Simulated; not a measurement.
# BGeNH (quartet): inputs that go wrong at a displaced geometry (v1)

2 inputs are run for BGeNH (quartet) as typed; the log has to tell whether the result can be used and what must change.

Method: the settings change from run to run; program: unnamed code, Gaussian basis.

27 further runs of the same task are left out: 14 that didn't finish, 13 set aside as unsound or not needed. Runs told in other sessions of the task aren't counted.

**1. What is computed**

The geometry is a PBE0/def2-TZVP stationary point (not a proven minimum) with its atoms shifted at random (size 0.040 Å). No spin-orbit coupling is included. The filled d shell of Ge may be among the frozen orbitals whatever the setting's name suggests.

4 atoms, charge 0, spin multiplicity 4.

Atoms are counted from 1 here; the program's logs count them from 0.

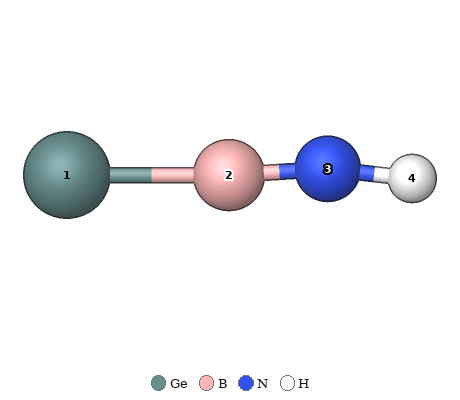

The geometry (germanium teal, boron pink, nitrogen blue, hydrogen white); atoms are numbered from 1 in the order of the file.

**2. Attempt 1**

Contents of in.yaml:

```yaml
crystal:
  periodic: [false, false, false]
  atoms:
    - {symbol: Ge, position_ang: [0.002337, -0.001845, -2.325178]}
    - {symbol: B, position_ang: [0.001504, -0.017987, -0.363374]}
    - {symbol: N, position_ang: [0.049468, 0.041323, 0.833460]}
    - {symbol: H, position_ang: [-0.053309, -0.021491, 1.855093]}
basis:
  gaussian: {orbitals: STO-3G}
magnetization: {spin_polarized: false, initial_magnetization: 3}
correlation: {method: mp4, electrons: all}
accuracy: high
output: {forces: true}
```

Started as:

```sh
> dft run in.yaml --threads 1 --pin off --events-out ev --progress --plain --max-ram 2393MiB
```

Output:

```text
Error: YAML parse error: error: line 11 column 23: unknown variant `mp4`, expected one of mp2, rpa, ccsd, ccsd_t, bccd, bccd_t, ccsdt, ccsdt_q, ccsdt_q_b, ccsdtq, fci, sc_nevpt2, fic_nevpt4_sd, fic_mrcisd_q, fic_mrcisd_q_relaxed
  --> <input>:11:23
   |
 9 |   gaussian: {orbitals: STO-3G}
10 | magnetization: {spin_polarized: false, initial_magnetization: 3}
11 | correlation: {method: mp4, electrons: all}
   |                       ^ unknown variant `mp4`, expected one of mp2, rpa, ccsd, ccsd_t, bccd, bccd_t, ccsdt, ccsdt_q, ccsdt_q_b, ccsdtq, fci, sc_nevpt2, fic_nevpt4_sd, fic_mrcisd_q, fic_mrcisd_q_relaxed
12 | accuracy: high
13 | output: {forces: true}
   |
```

It took 0.03 s on 1 thread of Arm Neoverse V1, shared host.

**Diagnosis.** The run was refused. The method's name isn't one that the program knows. To mend it, name one from the list in the message.

**3. Attempt 2**

Contents of in.yaml:

```yaml
crystal:
  periodic: [false, false, false]
  atoms:
    - {symbol: Ge, position_ang: [0.002337, -0.001845, -2.325178]}
    - {symbol: B, position_ang: [0.001504, -0.017987, -0.363374]}
    - {symbol: N, position_ang: [0.049468, 0.041323, 0.833460]}
    - {symbol: H, position_ang: [-0.053309, -0.021491, 1.855093]}
basis:
  gaussian: {orbitals: STO-3G}
magnetization: {spin_polarized: false, initial_magnetization: 3}
hamiltonian: {xc: pbe}
correlation: {method: sc_nevpt2, electrons: all, active_space: {window: {electrons: 5, orbitals: 5}}}
```

The command is unchanged.

Output:

```text
Error: invalid value for `correlation.active_space`: it starts from restricted Hartree–Fock orbitals; set hamiltonian.xc: hf without magnetization.spin_polarized
```

Run time: 0.03 s. Hardware: 1 thread of Arm Neoverse V1, shared host.

**Diagnosis.** The run was refused. An active space is asked on a functional's orbitals. Cure: start from Hartree-Fock.

**4. Summary**

```tsv
attempt	level	ended	cause	time
1	'mp4'/STO-3G	refused	the method's name isn't one that the program knows	0.03 s
2	NEVPT2(5,5)/STO-3G	refused	an active space is asked on a functional's orbitals	0.03 s
```

2 refused.
